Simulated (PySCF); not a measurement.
C$_{2}$H$_{6}$BClO$_{2}$Si

Input

```
{"job": {"xc": "mPW1PW91", "basis": "pcSseg-1", "solvent": "tetrahydrofuran", "kind": "nmr", "pop": true}, "charge": 0, "multiplicity": 1}
Si    -1.830289     0.325015     0.272250
C     -0.128404     0.307523    -0.597776
C      0.624013    -1.043063    -0.582012
O      1.748011    -0.835684     0.257700
B      1.740033     0.463011     0.669391
Cl     2.937118     1.115152     1.696659
O      0.694796     1.181541     0.195312
H     -2.717537    -0.538949    -0.511068
H     -1.640830    -0.214301     1.617778
H     -2.287248     1.709271     0.305575
H     -0.151245     0.726776    -1.607893
H      0.981270    -1.339354    -1.573015
H      0.025924    -1.856451    -0.160627
```

Command:

```sh
OMP_NUM_THREADS=1 python ens_run.py task.json out
```

Geometry: GFN2-xTB.

Computed with PySCF 2.14.0, mPW1PW91/pcSseg-1, SCF density, in a tetrahydrofuran solvent model, non-relativistic.

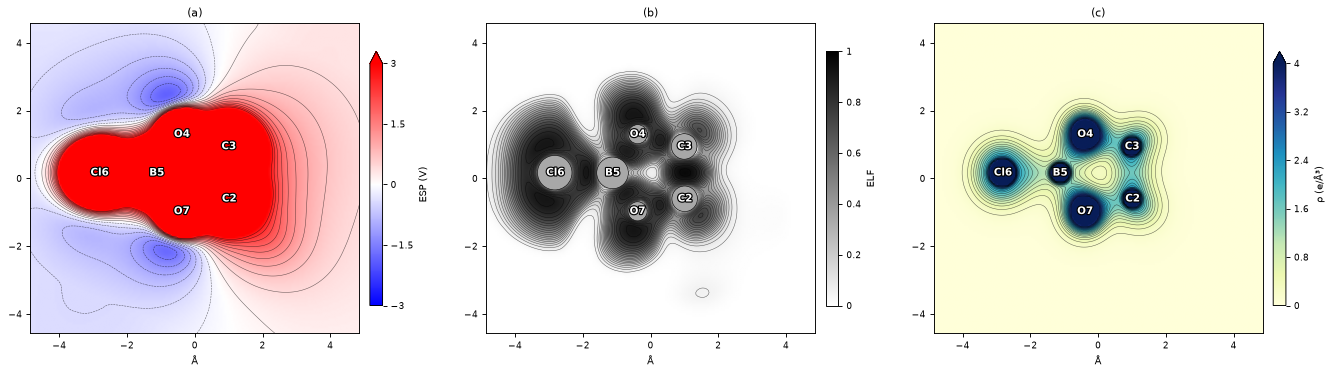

Figure 1. (a) molecular electrostatic potential; (b) ELF; (c) total electron density on the plane of atoms O4, B5 and Cl6. Grey discs cover the atomic cores in the ELF map.

Question: What does the map show?

Answer:
- Atoms in the plane: C, O, B and Cl.
- B–O (1.35 Å): the density is about 2.2 e/Å³ at the midpoint; the ELF peaks at about 0.90 between the atoms; a polar covalent bond.
- C–O (1.42 Å): ρ is about 2 e/Å³ halfway, with its minimum of 1.7 e/Å³ about 0.5 Å from C; the ELF peaks at about 0.90 between the atoms (a polar covalent bond).
- C–C (1.55 Å): ρ is about 1.6 e/Å³ halfway; the ELF peaks at about 0.95 between the atoms; a shared electron pair.
- B–Cl (1.71 Å): ρ is about 1.5 e/Å³ halfway; the ELF peaks at about 0.90 between the atoms, as expected for a polar covalent bond.
- The ELF also peaks beside O7, Cl6 and O4, away from the bonds: lone-pair regions.
- In this plane, outside the dense part of the molecule, the potential is most negative (−1.8 V) near O4.

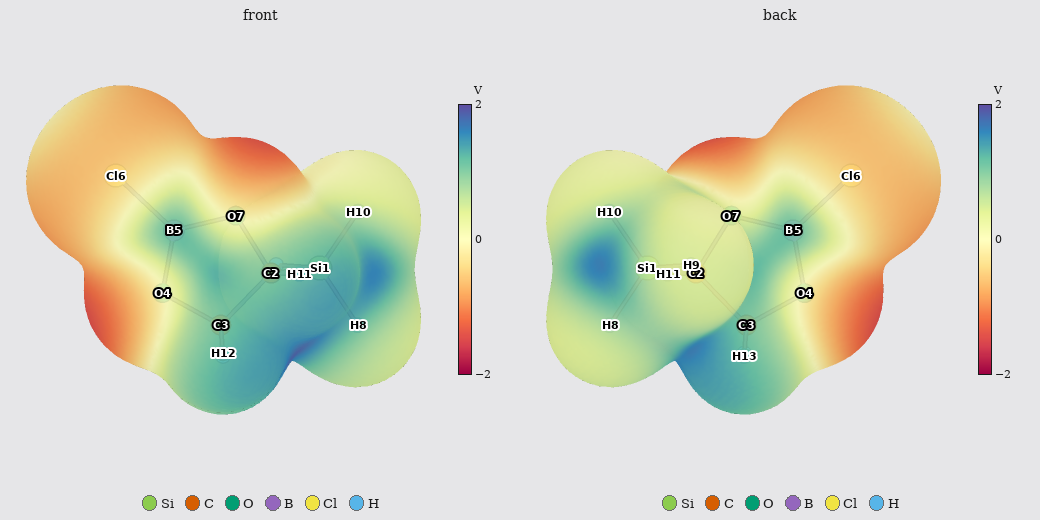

Figure 2. The electrostatic potential painted on the density surface at 0.002 e/bohr³, seen from the front and from behind; red is negative and blue positive.

Question: Which sites attract a positive test charge, and which a negative one?

Answer: A positive charge is drawn to the negative regions and a negative charge to the positive ones. The most negative region (about −1.4 V) lies over O4 and O7, the most positive (about +1.8 V) over C2 and C3.

The mPW1PW91/pcSseg-1 NMR shielding run behind this (13 atoms in its input) took 21 s (wall time) on one thread of Arm Neoverse V2, with a peak memory of 0.81 GiB. The host was shared with other jobs.
